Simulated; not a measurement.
Geometry relaxation, with input and output: CH$_{2}$Al

CH$_{2}$Al, multiplicity 2, computed with PBE0/def2-SVP, UKS.

Figures and captions count atoms from 1; the log counts them from 0 in places.

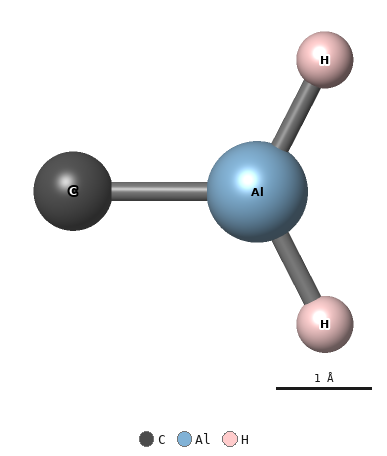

Figure 1. The input geometry (ball-and-stick view, seen on its broad side). Sticks mark near contacts. Bond lengths as drawn: Al–C 1.94 Å and Al–H 1.57 Å.

Results in brief

- outcome: converged
- total energy: −281.227190 hartree
- basis functions: 42
- largest force: 0.015 eV/Å
- ⟨S²⟩: 1.505
- SCF solution under orbital rotations: stable
- dipole moment: 1.25 D
- hardware: 1 thread of Arm Neoverse V2, 24 GiB of memory available, shared host
- wall time: 11 s
- peak memory: 0.12 GiB

Remarks

⟨S²⟩ is 1.50 against 0.75 for a pure state: the solution is spin-contaminated.

Input file
```yaml
crystal:
  periodic: [false, false, false]
  atoms:
    - symbol: C
      position_ang: [0.714200, -0.698000, 0.711800]
    - symbol: Al
      position_ang: [-0.407200, 0.390000, -0.434600]
    - symbol: H
      position_ang: [-1.629700, -0.322900, -1.120200]
    - symbol: H
      position_ang: [-0.009700, 1.903200, -0.592600]
basis:
  gaussian:
    orbitals: def2-SVP
magnetization:
  spin_polarized: true
  initial_magnetization: 1
hamiltonian:
  xc: pbe0
relax: {}
```

Launch command:
```bash
dft run input.yaml --threads 1 --pin off --max-ram 3480MiB --events-out events.jsonl --progress --plain --runs-dir runs
```

Output
```
The last accepted step is kept in runs//last_step.txt (removed where the run ends without a failure and the disk answers)
Functional definition: PBE0
  name "PBE0"
  parameter a = 0.25
  parameter kappa = 0.804
  parameter beta = 0.06672455060314922
  exchange = (1 - a)*pbe_x(kappa = kappa, mu = beta*pi^2/3) + a*exact_x
  correlation = pbe_c(beta = beta)
446 factors; integrals over basis functions are off by at most 2.0e-4 eV
mean field evaluation 1: about -7651.6094 eV, gradient 9.0e0 eV
mean field evaluation 2: about -7651.8357 eV, gradient 6.6e0 eV
mean field evaluation 4: about -7652.1575 eV, gradient 2.0e-1 eV
mean field evaluation 8: about -7652.1637 eV, gradient 1.3e-2 eV
mean field evaluation 16: about -7652.4987 eV, gradient 1.1e0 eV
mean field evaluation 32: about -7651.1746 eV, gradient 1.1e1 eV
mean field evaluation 64: about -7652.5650 eV, gradient 1.4e-1 eV
mean field evaluation 96: about -7652.4021 eV, gradient 1.4e0 eV
mean field -7652.57032248 eV, -281.2267722525 hartree, gradient 2.1e-6 eV, S^2 1.517582; 13 other end points of the search recorded, 0 dependent functions left out
the calculation of the forces begins
reference -7652.57034662 eV, -281.2267731397 hartree; 11, 10 occupied and 31, 32 virtual orbitals, 446 factors
relax step   1: F+E_penalty+E_count = -7652.57032248 eV  Δ(F+E_penalty+E_count) = +0.000e0 eV  max|allowed force component| = 2.787e-1 eV/Å  Δτ_max = 0.0000 Å  (314 SCF iters, accepted)
these checks for a lower state are left out or cut short: starts, cluster_reference, orbital_swaps, neighbouring_geometries, increment
446 factors; integrals over basis functions are off by at most 2.0e-4 eV
mean field -7652.58024661 eV, -281.2271369577 hartree, gradient 4.4e-6 eV, S^2 1.509901; 0 other end points of the search recorded, 0 dependent functions left out
the calculation of the forces begins
reference -7652.58027074 eV, -281.2271378446 hartree; 11, 10 occupied and 31, 32 virtual orbitals, 446 factors
relax step   2: F+E_penalty+E_count = -7652.58024661 eV  Δ(F+E_penalty+E_count) = -9.924e-3 eV  max|allowed force component| = 1.148e-1 eV/Å  Δτ_max = 0.0242 Å  (57 SCF iters, accepted)
these checks for a lower state are left out or cut short: starts, cluster_reference, orbital_swaps, neighbouring_geometries, increment
446 factors; integrals over basis functions are off by at most 2.0e-4 eV
mean field -7652.58167061 eV, -281.2271892886 hartree, gradient 6.0e-6 eV, S^2 1.504848; 0 other end points of the search recorded, 0 dependent functions left out
the calculation of the forces begins
reference -7652.58169476 eV, -281.2271901763 hartree; 11, 10 occupied and 31, 32 virtual orbitals, 446 factors
relax step   3: F+E_penalty+E_count = -7652.58167061 eV  Δ(F+E_penalty+E_count) = -1.424e-3 eV  max|allowed force component| = 8.751e-3 eV/Å  Δτ_max = 0.0105 Å  (47 SCF iters, accepted)
446 factors; integrals over basis functions are off by at most 2.0e-4 eV
mean field evaluation 128: about -7652.1966 eV, gradient 1.3e-2 eV
mean field evaluation 160: about -7652.5630 eV, gradient 1.4e0 eV
```

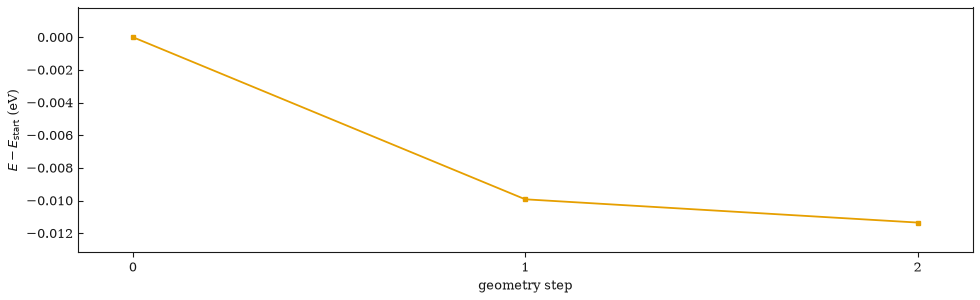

Figure 2. Progress of the relaxation, step by step (the first geometry is step 0 here and step 1 in the log).

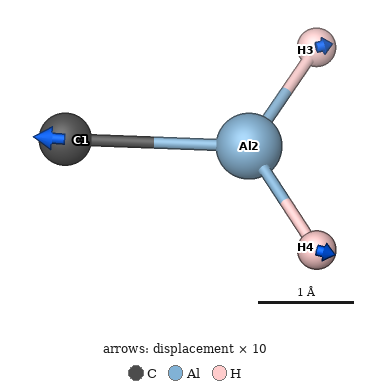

Figure 3. The starting structure with the displacements as blue arrows, magnified 10 times (ball-and-stick view, seen at a tilt). The two geometries are laid on each other by the best rigid fit. Over 2 geometry steps the energy falls by 0.011 eV. Largest force component: 0.28 eV/Å at the start, 0.0088 eV/Å at the end. The atom that moves furthest after the best rigid fit is C1 (0.035 Å). Largest moves by element: C 0.035 Å, H 0.021 Å, Al 0.004 Å. Among the contacts that change: C1–Al2 1.938 → 1.969 Å, Al2–H3 1.573 → 1.589 Å. (Atoms are counted from 1 in the order of the input.)

```
mean field -7652.58167061 eV, -281.2271892886 hartree, gradient 6.0e-6 eV, S^2 1.504848; 7 other end points of the search recorded, 0 dependent functions left out
the calculation of the forces begins
reference -7652.58169476 eV, -281.2271901763 hartree; 11, 10 occupied and 31, 32 virtual orbitals, 446 factors
Total energy: -7652.58169476 eV, -281.2271901763 hartree
Atom 0 at     0.733256    -0.718865     0.732006 Å, force     0.006333    -0.006605     0.006615 eV/Å
Atom 1 at    -0.404156     0.389410    -0.432255 Å, force    -0.008447     0.008546    -0.008751 eV/Å
Atom 2 at    -1.643504    -0.317613    -1.131880 Å, force     0.002299     0.000408     0.001569 eV/Å
Atom 3 at    -0.017996     1.919369    -0.603471 Å, force    -0.000184    -0.002349     0.000567 eV/Å
Dipole moment:    -0.157052     0.137747    -0.156216 e Å
```

Trajectory as extended XYZ (Å, eV, eV/Å), 3 frames, from step=1 to step=3
```
4
Properties=species:S:1:pos:R:3:forces:R:3 step=1 energy=-7652.57032
C     0.7142   -0.6980    0.7118    0.2711  -0.2681   0.2787
Al   -0.4072    0.3900   -0.4346   -0.1069   0.1406  -0.1205
H    -1.6297   -0.3229   -1.1202   -0.1887  -0.0782  -0.1151
H    -0.0097    1.9032   -0.5926    0.0245   0.2057  -0.0430
4
Properties=species:S:1:pos:R:3:forces:R:3 step=2 energy=-7652.58025
C     0.7276   -0.7124    0.7259    0.1115  -0.1108   0.1148
Al   -0.4030    0.3874   -0.4308   -0.0892   0.0978  -0.0945
H    -1.6404   -0.3178   -1.1295   -0.0286  -0.0168  -0.0160
H    -0.0167    1.9151   -0.6012    0.0062   0.0298  -0.0043
4
Properties=species:S:1:pos:R:3:forces:R:3 step=3 energy=-7652.58167
C     0.7333   -0.7189    0.7320    0.0063  -0.0066   0.0066
Al   -0.4042    0.3894   -0.4323   -0.0084   0.0085  -0.0088
H    -1.6435   -0.3176   -1.1319    0.0023   0.0004   0.0016
H    -0.0180    1.9194   -0.6035   -0.0002  -0.0023   0.0006
```

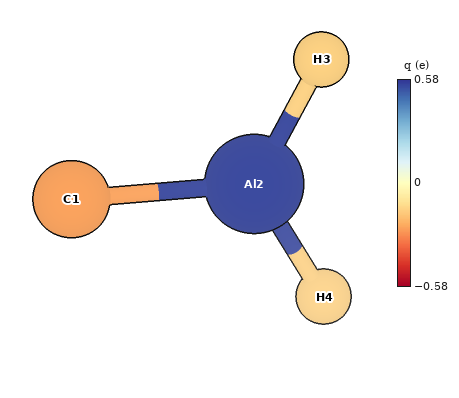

Figure 4. Mulliken charges, as the colour of each atom (ball-and-stick view, seen at a tilt; atoms are numbered from 1 in the order of the input). By element: C −0.25, Al +0.55 and H −0.15 e.
